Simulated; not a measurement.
## Minibands of NaF/NaH superlattices

How do the layer thicknesses change the gap of NaF/NaH? The crystals are NaF rock salt(001) and NaH rock salt(001), on a common net of side 3.323 Å (+0.0 % and -2.9 % against typed lattice constants near PBE's). Layer spacings come from each crystal relaxed along the normal on that net, and the joins take the mean spacing. The stacks are then relaxed. The first steps treat the bulk crystals alone. r2SCAN has lattice constants of its own, so the true strain differs.

Main program and level: unnamed code; r2SCAN DFT, plane waves, PAW files, in the first sound run; inputs show where later runs differ.

### 1. The structure

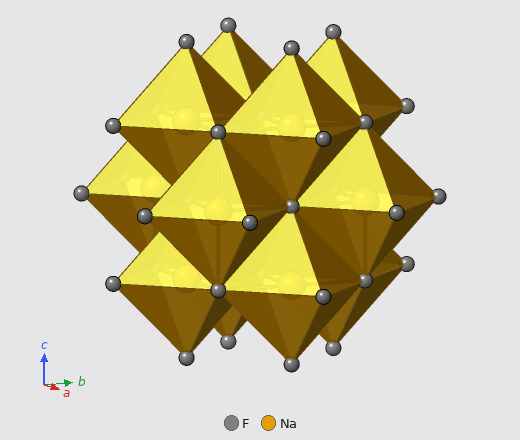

The cell as given, slightly off an axis (fluorine grey, sodium orange). This picture shows the conventional cell, with its axes. Some periodic images of atoms are drawn too.

### 2. Relaxing along the normal, strain -0.0001, crystal NaF rock salt(001)

The crystal is held to the common net and relaxed along the normal.

Contents of input.yaml:

```yaml
crystal:
  lattice:
    - [3.323, 0.0, 0.0]
    - [0.0, 3.323, 0.0]
    - [0.0, 0.0, 4.7003978326]
  atoms:
    - { symbol: F, position: [0.0, 0.0, 0.0] }
    - { symbol: Na, position: [0.5, 0.5, 0.0] }
    - { symbol: F, position: [0.5, 0.5, 0.5] }
    - { symbol: Na, position: [0.0, 0.0, 0.5] }
kpoints:
  mp_grid: { grid: [8, 8, 6] }
scf:
  occupations: { method: fixed }
  max_iter: 120
hamiltonian:
  xc: r2scan
output: {}
relax:
  f_tol: 0.01
  max_steps: 40
  cell: { fix: [a, b, angles] }
```

Launch:

```bash
$ dft run input.yaml --threads 4 --pin off --max-ram 10240MiB --backend cpu --events-out ev --progress --plain --runs-dir out
```

Numbers of over 12 decimals in the logs are rounded to 6 here.

What it wrote:

```text
Engine: dft, aarch64-unknown-linux-gnu
Pseudopotentials: kind: paw
Pseudopotential: F, paw, valence charge 7, recommended cutoff 500 eV (meta_gga), F.paw
Pseudopotential: Na, paw, valence charge 9, recommended cutoff 500 eV (meta_gga), Na.paw
Functional definition: r2SCAN
  parameter k0 = 0.174
  parameter k1 = 0.065
  parameter a1 = 4.9479
  exchange = r2scan_x(k0 = k0, k1 = k1, a1 = a1)
  correlation = r2scan_c
Crystal: 4 atoms, lattice volume = 51.903 Å³
Basis set: ecut = 500 eV, 1297 PW (Γ), exchange–correlation on 100×100×144 points (64 copies of the dense FFT grid, shifted against one another)
Bands: 20, of which v1, the nominal top of the filled ones, is band 16 counted from 1 (15 counted from 0)
Symmetry: 32 space group operations
Space group: I4/mmm (ITA 139), of the structure as read, at distance tolerance 3.7e-5 Å
k-points: 60 of 384
Non-local potential: F, projectors of the file, l = 0: 2, l = 1: 2, l = 2: 1
Non-local potential: Na, projectors of the file, l = 0: 3, l = 1: 2, l = 2: 1
PAW form: soft (Blöchl's): semilocal exchange-correlation on the pseudo side does not see the compensation charge
PAW frozen core: F, regenerated for the run's functional (the file was generated under x = pbe(κ = 0.804, μ = 0.219515), c = pbe(β = 0.066725))
PAW frozen core: Na, regenerated for the run's functional (the file was generated under x = pbe(κ = 0.804, μ = 0.219515), c = pbe(β = 0.066725))
PAW one-centre angular grid: F, 302 points (default); XC on 160 Gauss nodes
PAW one-centre angular grid: Na, 302 points (default); XC on 339 of its mesh's 2595 points in the sphere
Initial density: superposition of atomic densities (neutral atoms: chi_scale 0, normalization atom), corrected by the library's trained network
Initial wavefunctions: pseudopotential atomic-orbital guess
Functional: x = r2scan, c = r2scan; τ floored in thin density (d = 2e-4 eV/Å³)
SCF iter   1: F=—  HF=-4602.648617 eV  |F-HF|=—  |Δ(HF+E_count)|=         —  Δρ=9.55e-3  dr2=3.02e-2  dr2_τ=5.15e-2  ethr=1.77e-3  ⟨swp⟩=4.3  Hψ=4859  notcnv=0  defer=107
preconditioner: auto → none  [insulator: Δε(μ)=7.133 eV  Ē_g=24.638 eV  n_scr=14 (ndim 8)  ℏωp=27.3 eV  f_vac=0.130  ε∞_Penn≈2.2]
SCF iter   2: F=—  HF=-4602.709598 eV  |F-HF|=—  |Δ(HF+E_count)|=   6.10e-2  Δρ=3.94e-3  dr2=2.17e-3  dr2_τ=9.98e-4  ethr=9.43e-5  ⟨swp⟩=3.0  Hψ=2930  notcnv=0  defer=117
SCF iter   3: F=—  HF=-4602.709778 eV  |F-HF|=—  |Δ(HF+E_count)|=   1.80e-4  Δρ=1.14e-3  dr2=5.20e-4  dr2_τ=8.82e-5  ethr=6.77e-6  ⟨swp⟩=2.0  Hψ=2163  notcnv=0  defer=117
SCF iter   4: F=—  HF=-4602.709713 eV  |F-HF|=—  |Δ(HF+E_count)|=   6.43e-5  Δρ=5.21e-4  dr2=3.32e-5  dr2_τ=1.04e-5  ethr=1.62e-6  ⟨swp⟩=2.0  Hψ=1636  notcnv=0  defer=110
SCF iter   5: F=—  HF=-4602.709717 eV  |F-HF|=—  |Δ(HF+E_count)|=   3.96e-6  Δρ=3.61e-5  dr2=1.10e-7  dr2_τ=8.25e-8  ethr=1.04e-7  ⟨swp⟩=3.0  Hψ=2134  notcnv=0
SCF iter   6: F=-4602.709718 eV  HF=-4602.709718 eV  |F-HF|=2.50e-9  |Δ(HF+E_count)|=   3.18e-7  Δρ=4.92e-6  dr2=4.70e-9  dr2_τ=9.38e-10  ethr=3.13e-10  ⟨swp⟩=4.0  Hψ=4307  notcnv=0
SCF 1 converged in 6 iterations: F = -4602.709718 eV  dr2 = 4.70e-9
  greatest PAW one-centre occupation: 1.000 electrons in one spin orbital (limit 2), on the Na atom at site 3 (counted from 0), in its partial waves of l = 0
relax step   1: F+E_penalty+E_count = -4602.70971755 eV  Δ(F+E_penalty+E_count) = +0.000e0 eV  max|allowed force component| = 3.525e-29 eV/Å  Δτ_max = 0.0000 Å  P = -3.158 GPa  Ω = 51.903 Å³  fix = [a, b, alpha, beta, gamma]  reactions: a -3.153, b -3.153 GPa  (6 SCF iters, dr2 threshold 1.00e-7 eV, accepted)
Crystal: 4 atoms, lattice volume = 51.430 Å³
Initial density: handed on by an earlier stage of this run
Initial wavefunctions: those handed on with the density
iter 1 solved again at ethr=1.16e-6 eV; its pass at ethr=3.10e-3 eV (dr2=3.71e-4 eV) is discarded
SCF iter   1: F=—  HF=-4602.715417 eV  |F-HF|=—  |Δ(HF+E_count)|=         —  Δρ=9.10e-4  dr2=3.49e-4  dr2_τ=2.24e-3  ethr=1.16e-6  ⟨swp⟩=1.6  Hψ=5575  notcnv=0  defer=52
automatic band count: iteration 1 solves 19 bands in place of 20: the levels show a gap, and the empty bands left out lie too high to hold charge; the band table lists the bands solved (type scf.n_extra_bands for more)
preconditioner: auto → none  [insulator: Δε(μ)=6.955 eV  Ē_g=23.727 eV  n_scr=14 (ndim 8)  ℏωp=27.4 eV  f_vac=0.137  ε∞_Penn≈2.3]
SCF iter   2: F=—  HF=-4602.718146 eV  |F-HF|=—  |Δ(HF+E_count)|=   2.73e-3  Δρ=4.75e-4  dr2=5.47e-5  dr2_τ=1.23e-5  ethr=1.09e-6  ⟨swp⟩=2.0  Hψ=2224  notcnv=0  defer=56
SCF iter   3: F=—  HF=-4602.718145 eV  |F-HF|=—  |Δ(HF+E_count)|=   1.87e-6  Δρ=1.80e-4  dr2=8.54e-6  dr2_τ=1.75e-6  ethr=1.71e-7  ⟨swp⟩=2.9  Hψ=1984  notcnv=0  defer=58
SCF iter   4: F=—  HF=-4602.718145 eV  |F-HF|=—  |Δ(HF+E_count)|=   1.57e-7  Δρ=5.35e-5  dr2=6.78e-7  dr2_τ=9.84e-8  ethr=2.67e-8  ⟨swp⟩=2.0  Hψ=1497  notcnv=0  defer=58
SCF iter   5: F=-4602.718145 eV  HF=-4602.718145 eV  |F-HF|=2.53e-9  |Δ(HF+E_count)|=   8.16e-8  Δρ=6.64e-6  dr2=8.33e-9  dr2_τ=2.90e-9  ethr=1.25e-9  ⟨swp⟩=4.0  Hψ=3517  notcnv=0
SCF 2 converged in 5 iterations: F = -4602.718145 eV  dr2 = 8.33e-9
relax step   2: F+E_penalty+E_count = -4602.71814475 eV  Δ(F+E_penalty+E_count) = -8.427e-3 eV  max|allowed force component| = 7.124e-30 eV/Å  Δτ_max = 0.0000 Å  P = -2.786 GPa  Ω = 51.430 Å³  energy of the carried Pulay correction = +2.238e-4 eV  fix = [a, b, alpha, beta, gamma]  reactions: a -2.993, b -2.993 GPa  (5 SCF iters, dr2 threshold 4.00e-7 eV, accepted)
Crystal: 4 atoms, lattice volume = 50.023 Å³
Basis set: ecut = 500 eV, 1273 PW (Γ), exchange–correlation on 100×100×144 points (64 copies of the dense FFT grid, shifted against one another)
iter 1 solved again at ethr=8.72e-6 eV; its pass at ethr=3.10e-3 eV (dr2=2.79e-3 eV) is discarded
SCF iter   1: F=—  HF=-4602.709882 eV  |F-HF|=—  |Δ(HF+E_count)|=         —  Δρ=2.67e-3  dr2=2.78e-3  dr2_τ=2.09e-2  ethr=8.72e-6  ⟨swp⟩=1.4  Hψ=6199  notcnv=0  defer=55
automatic band count: iteration 1 solves 19 bands in place of 20: the levels show a gap, and the empty bands left out lie too high to hold charge; the band table lists the bands solved (type scf.n_extra_bands for more)
preconditioner: auto → none  [insulator: Δε(μ)=7.100 eV  Ē_g=23.958 eV  n_scr=14 (ndim 8)  ℏωp=27.8 eV  f_vac=0.125  ε∞_Penn≈2.3]
SCF iter   2: F=—  HF=-4602.726922 eV  |F-HF|=—  |Δ(HF+E_count)|=   1.70e-2  Δρ=1.30e-3  dr2=4.20e-4  dr2_τ=1.02e-4  ethr=8.70e-6  ⟨swp⟩=3.0  Hψ=2352  notcnv=0  defer=59
SCF iter   3: F=—  HF=-4602.726932 eV  |F-HF|=—  |Δ(HF+E_count)|=   1.02e-5  Δρ=4.39e-4  dr2=4.57e-5  dr2_τ=8.55e-6  ethr=1.31e-6  ⟨swp⟩=2.6  Hψ=2076  notcnv=0  defer=59
SCF iter   4: F=—  HF=-4602.726939 eV  |F-HF|=—  |Δ(HF+E_count)|=   6.30e-6  Δρ=1.68e-4  dr2=7.38e-6  dr2_τ=8.85e-7  ethr=1.43e-7  ⟨swp⟩=2.0  Hψ=1705  notcnv=0  defer=29
SCF iter   5: F=-4602.726938 eV  HF=-4602.726938 eV  |F-HF|=7.44e-8  |Δ(HF+E_count)|=   4.89e-7  Δρ=1.99e-5  dr2=7.57e-8  dr2_τ=3.69e-8  ethr=1.25e-9  ⟨swp⟩=3.0  Hψ=4807  notcnv=0
SCF 3 converged in 5 iterations: F = -4602.726938 eV  dr2 = 7.57e-8
relax step   3: F+E_penalty+E_count = -4602.72693827 eV  Δ(F+E_penalty+E_count) = -8.794e-3 eV  max|allowed force component| = 1.068e-29 eV/Å  Δτ_max = 0.0000 Å  P = -1.410 GPa  Ω = 50.023 Å³  energy of the carried Pulay correction = +9.105e-4 eV  fix = [a, b, alpha, beta, gamma]  reactions: a -2.476, b -2.476 GPa  (5 SCF iters, dr2 threshold 4.00e-7 eV, accepted)
[...]
relax step   4: F+E_penalty+E_count = -4602.72743077 eV  Δ(F+E_penalty+E_count) = -4.925e-4 eV  max|allowed force component| = 5.251e-29 eV/Å  Δτ_max = 0.0000 Å  P = -1.720 GPa  Ω = 50.304 Å³  energy of the carried Pulay correction = +7.709e-4 eV  fix = [a, b, alpha, beta, gamma]  reactions: a -2.584, b -2.584 GPa  (4 SCF iters, dr2 threshold 4.00e-7 eV, accepted)
Initial wavefunctions: pseudopotential atomic-orbital guess (no wavefunctions were taken with the density)
iter 1 solved again at ethr=9.66e-9 eV; its pass at ethr=3.10e-3 eV (dr2=3.09e-6 eV) is discarded
SCF iter   1: F=—  HF=-4602.726526 eV  |F-HF|=—  |Δ(HF+E_count)|=         —  Δρ=1.39e-4  dr2=1.07e-6  dr2_τ=4.66e-6  ethr=9.66e-9  ⟨swp⟩=3.0  Hψ=8045  notcnv=0  defer=117
preconditioner: auto → none  [insulator: Δε(μ)=7.071 eV  Ē_g=24.483 eV  n_scr=14 (ndim 8)  ℏωp=27.7 eV  f_vac=0.135  ε∞_Penn≈2.3]
SCF iter   2: F=—  HF=-4602.726528 eV  |F-HF|=—  |Δ(HF+E_count)|=   2.43e-6  Δρ=6.87e-5  dr2=2.57e-7  dr2_τ=5.08e-7  ethr=3.35e-9  ⟨swp⟩=2.1  Hψ=1750  notcnv=0  defer=117
SCF iter   3: F=—  HF=-4602.726529 eV  |F-HF|=—  |Δ(HF+E_count)|=   7.56e-7  Δρ=2.92e-6  dr2=1.15e-9  dr2_τ=9.14e-10  ethr=8.03e-10  ⟨swp⟩=2.0  Hψ=2040  notcnv=0  defer=117
SCF iter   4: F=—  HF=-4602.726529 eV  |F-HF|=—  |Δ(HF+E_count)|=   2.08e-9  Δρ=1.46e-6  dr2=4.15e-10  dr2_τ=1.03e-10  ethr=1.00e-12  ⟨swp⟩=5.0  Hψ=4722  notcnv=0
SCF iter   5: F=-4602.726529 eV  HF=-4602.726529 eV  |F-HF|=1.91e-11  |Δ(HF+E_count)|=  9.46e-11  Δρ=4.31e-7  dr2=3.60e-11  dr2_τ=1.44e-11  ethr=1.00e-12  ⟨swp⟩=2.2  Hψ=4460  notcnv=0
SCF 5 converged in 5 iterations: F = -4602.726529 eV  dr2 = 3.60e-11
relax step   5: F+E_penalty+E_count = -4602.72652875 eV  Δ(F+E_penalty+E_count) = +9.020e-4 eV  max|allowed force component| = 2.372e-29 eV/Å  Δτ_max = 0.0000 Å  P = -1.708 GPa  Ω = 50.304 Å³  fix = [a, b, alpha, beta, gamma]  reactions: a -2.576, b -2.576 GPa  stress off target by 2.87e-2 GPa on what of the cell is left free  SCF on the basis re-selected at this cell (its energy is not comparable with the rows above)  (5 SCF iters)
basis re-selected at this cell: Δ(F+E_penalty+E_count) = +9.020e-4 eV, ΔP = +0.012 GPa vs the last step (what re-selecting the basis moved, of the pressure what is left beyond the Pulay correction that the steps carried, after the strain that the cell walked since its last selection, with what the two solves' SCF thresholds leave and, on support functions, any second-order correction that the steps lacked; it is no m [...]
SCF converged after 5 iterations
Free energy (F): -4602.726529 eV
Harris-Foulkes:  -4602.726529 eV  (|F-HF|=1.91e-11)
Internal energy: -4602.726529 eV  (E = F + TS)
E sigma→0 (E₀):  -4602.726529 eV
Fermi energy:    0.306371 eV
--- Per-component energies (eV) ---
  E_band       = -507.647520
  E_kinetic    = 661.118861
  E_local      = -3408.619820  (includes V_loc(G=0)·N_el)
  E_nonlocal   = 377.510460
  E_hartree    = 1212.892038
  E_xc         = -234.519563
  E_vxc        = -346.979799  (∫ρ·V_xc dr)
  E_paw        = -941.265925  (= ΣΔE_a)
  E_vpaw       = -244.043393  (= ΣTr[D̂ρ^β])
  E_aug_tail   = 0.002130  (compensation charges beyond the density's cutoff)
  E_vtau       = 27.580057  (kinetic-family band-sum trace: ∫τ·v_τ [+ j·A + Jᵃ·Aᵃ] dr)
  E_ewald      = -2269.729391
  E_core_change = -0.115318  (= ΣΔE_core)
  E_smearing   = -0.000000  (= −TS)
  E_closure    = 0.000000  (closes the sum)
  Σ components = -4602.726529   (vs F -4602.726529, Δ=0.00e0)
--- Forces (eV/Å), atoms counted from 1 ---
  atom   1  F      0.00000000     0.00000000     0.00000000
  atom   2  Na     0.00000000     0.00000000     0.00000000
  atom   3  F      0.00000000     0.00000000    -0.00000000
  atom   4  Na    -0.00000000    -0.00000000     0.00000000
  max |Σ_I F_I| component: 1.91e-29 eV/Å
--- Stress (GPa, compression-positive) ---
       -2.575692       0.000000      -0.000000
        0.000000      -2.575692      -0.000000
       -0.000000      -0.000000       0.028678
  P = ⅓ Tr σ = -1.7076 GPa (-17.076 kbar)
--- Relaxed structure (4 steps of the walk, 4 accepted, 1 SCFs on fresh bases) ---
  F+E_penalty+E_count = -4602.72652875 eV   max|allowed force component| = 2.372e-29 eV/Å   (the final SCF, on the basis selected at the relaxed cell)
  cell:  # Å, volume = 50.3038 Å³
    - [3.323, 0, 0]
    - [0, 3.323, 0]
    - [0, 0, 4.555545]
  atoms:
    - { symbol: F, position: [0, 0, 0] }
    - { symbol: Na, position: [0.500000, 0.500000, 0] }
    - { symbol: F, position: [0.500000, 0.500000, 0.5] }
    - { symbol: Na, position: [0, 0, 0.5] }
```

It took 6.9 s on 4 threads of Arm Neoverse V2, shared host; peak memory 0.47 GiB; 26 s of CPU time.

The steps of the relaxation:

| step | energy less that of the first step (eV) | largest force component (eV/Å) | pressure (GPa) | volume (Å³) |
| --- | --- | --- | --- | --- |
| 1 | 0.0000 | 0.0000 | -3.16 | 51.90 |
| 2 | -0.0084 | 0.0000 | -2.79 | 51.43 |
| 3 | -0.0172 | 0.0000 | -1.41 | 50.02 |
| 4 | -0.0177 | 0.0000 | -1.72 | 50.30 |
| 5* | -0.0168 | 0.0000 | -1.71 | 50.30 |

Relaxation steps marked * repeat the geometry before them on a plane-wave basis chosen anew for their cell, so energy and pressure can jump there.

The run keeps the 32 symmetry operations that it works with, so distortions that break them were not tested.

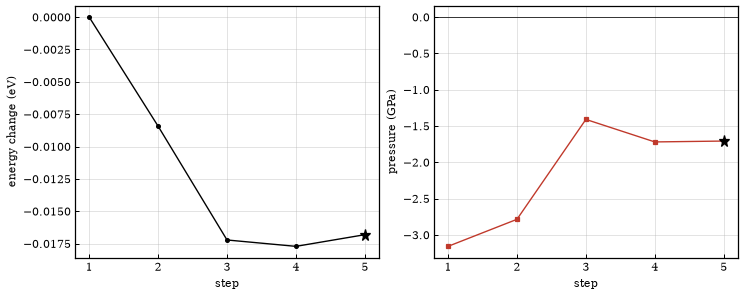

Energy and pressure along the relaxation. Stars mark steps on a basis chosen anew.

| cell as run | before | after | change |
| --- | --- | --- | --- |
| a (Å) | 3.323 | 3.323 | +0.0 % |
| b (Å) | 3.323 | 3.323 | +0.0 % |
| c (Å) | 4.700 | 4.556 | -3.1 % |
| volume (Å³/atom) | 12.98 | 12.58 | -3.1 % |

Final coordinates:

```xyz
4
Lattice="3.3230 0.0000 0.0000 0.0000 3.3230 0.0000 0.0000 0.0000 4.5555" Properties=species:S:1:pos:R:3 pbc="T T T"
F     0.0000    0.0000    0.0000
Na    1.6615    1.6615    0.0000
F     1.6615    1.6615    2.2778
Na    0.0000    0.0000    2.2778
```

Numbers from this step:

```yaml
free_energy: -4602.7265 eV
fermi_energy: 0.3064 eV
pressure: -1.708 GPa
```

The cell shrank by 3.1 % in volume.

### 3. The bulk crystal and its band edges, strain -0.0001, crystal NaF rock salt(001)

The band edges of this cell are searched, off the mesh as well.

Changes to input.yaml since step 2:

```diff
@@ -4,3 +4,3 @@
     - [0.0, 3.323, 0.0]
-    - [0.0, 0.0, 4.7003978326]
+    - [0.0, 0.0, 4.5555448954]
   atoms:
@@ -12,2 +12,3 @@
   mp_grid: { grid: [8, 8, 6] }
+  band_path: { path: [VBM, CBM], npoints: 24 }
 scf:
@@ -17,6 +18,7 @@
   xc: r2scan
-output: {}
-relax:
-  f_tol: 0.01
-  max_steps: 40
-  cell: { fix: [a, b, angles] }
+output:
+  eigenvalues: true
+checkpoint:
+  write: NaF.run
+  compress: false
+  write_wavefunctions: false
```

What it wrote:

```text
[...]
Crystal: 4 atoms, lattice volume = 50.304 Å³
Basis set: ecut = 500 eV, 1273 PW (Γ), exchange–correlation on 100×100×144 points (64 copies of the dense FFT grid, shifted against one another)
Bands: 20, of which v1, the nominal top of the filled ones, is band 16 counted from 1 (15 counted from 0)
Symmetry: 32 space group operations
[...]
k-points: 60 of 384
[...]
SCF iter   1: F=—  HF=-4602.664905 eV  |F-HF|=—  |Δ(HF+E_count)|=         —  Δρ=9.56e-3  dr2=2.88e-2  dr2_τ=5.33e-2  ethr=1.77e-3  ⟨swp⟩=4.4  Hψ=4986  notcnv=0  defer=110
[...]
SCF iter   6: F=-4602.726529 eV  HF=-4602.726529 eV  |F-HF|=1.90e-9  |Δ(HF+E_count)|=   2.82e-7  Δρ=4.42e-6  dr2=3.55e-9  dr2_τ=7.36e-10  ethr=2.91e-10  ⟨swp⟩=2.7  Hψ=4628  notcnv=0
SCF 1 converged in 6 iterations: F = -4602.726529 eV  dr2 = 3.55e-9
[...]
NSCF: frozen V_eff on 40 k-points
[...]
SCF converged after 6 iterations
Free energy (F): -4602.726529 eV
[...]
Internal energy: -4602.726529 eV  (E = F + TS)
E sigma→0 (E₀):  -4602.726529 eV
Fermi energy:    0.306353 eV
[...]
--- Band table (eV; the first three rows and the last of 60) ---
  k-point 0: bands = [... 12 lower, -0.1262, 0.3048, 0.3064, 0.3064, 7.3770, 14.1510, 14.5473, 15.1140]
  k-point 1: bands = [... 12 lower, -0.1001, 0.1435, 0.2741, 0.2741, 7.7121, 13.0178, 14.3527, 16.7750]
  k-point 2: bands = [... 12 lower, -0.0271, -0.0271, 0.1887, 0.1887, 8.6075, 11.3665, 14.9569, 17.3498]
  k-point 59: bands = [... 12 lower, -0.5391, -0.5391, -0.2777, -0.2777, 14.2604, 14.2604, 14.2604, 14.2604]
```

It took 3 s on 4 threads; peak memory 0.42 GiB; 11 s of CPU time.

This step gave:

```yaml
gap_on_the_k_mesh: 7.071 eV
gap_on_path: 7.071 eV, by band count; negative where bands overlap
edge_places_on_path: 0, 0 1/A along the path
```

Levels at VBM (eV): -1.21, -0.43, -0.43, 0.00, 0.00, 0.00, 7.07.

The searched edges give 7.07 eV, as on the mesh.

[end of part 1 of 4]

[Logs are printed without paths, hosts, clocks, repeated set-up lines and the standing remarks that a program may print on its own settings, such as how far it seeks lower states.]

[Hosts, paths, dates, database ids (printed as entryN), source tags and the programs' standing remarks are cut or masked in the printed files.]
